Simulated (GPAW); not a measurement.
# Eigenchannels: Rh chain with two Na atoms in line

The transmission of a Rh chain with two Na atoms in line is taken apart here into eigenchannels, independent ways through the junction (PBE in GPAW, DZP basis). They are numbered by size at each energy, so that one number can stand for different waves at different energies. Both spins are treated alike.

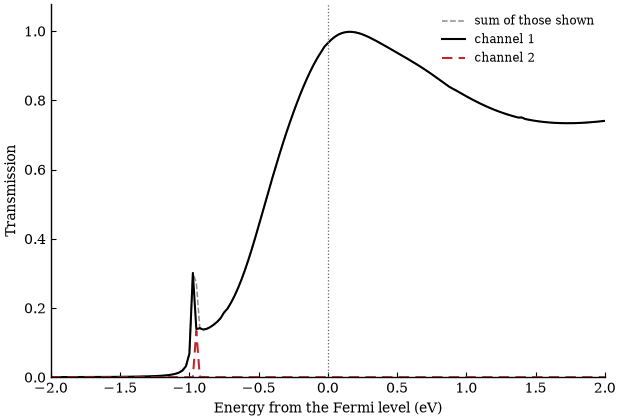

At the Fermi level channel 1, channel 2 and channel 3 pass 0.97, 0.00 and 0.00 of an electron wave for each spin; at low temperature practically all the current takes one of them. The leads are straight, evenly spaced chains, which a free chain of such atoms needn't be.

Unless a measurement is named, the values are calculated.

Cost of the run (GPAW, transmission, PBE, LCAO, NaRh8, 18 atoms, k-mesh 1×1×2, basis dzp, transverse mesh 1×1): 5.6 min of wall time on 1 thread of Arm Neoverse V1, shared host.
